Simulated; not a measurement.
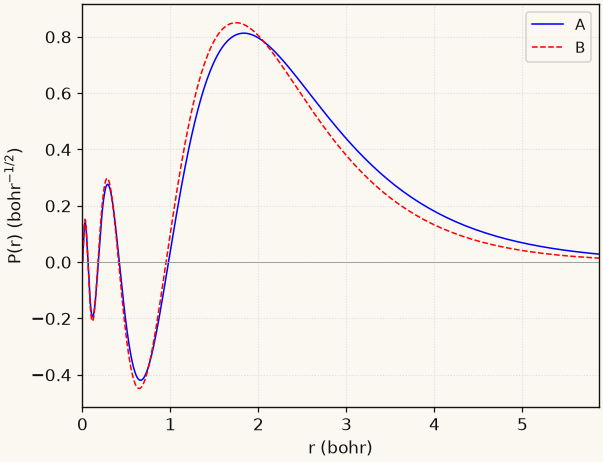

Two nuclei with the same 88 electrons, [Rn] 7s2, were computed: Ac⁺; Ra. All numbers are computed, not measured: scalar-relativistic Kohn-Sham, PBE, spin-polarised, spherical densities, finite nucleus (the in-house radial solver).

The plot shows P(r) = r R(r) of the 6p down orbital in both runs (large components where relativistic).

### Assign A and B.

A is Ra (⟨r⟩ = 2.10 bohr, eigenvalue −16.6 eV); B is Ac⁺ (⟨r⟩ = 1.96 bohr, eigenvalue −27.0 eV). The larger nuclear charge pulls the orbital in.

Timing: of two timed runs behind this, the shorter took 7.3 s of wall time and the longer 11 s, on one thread (processor not recorded).
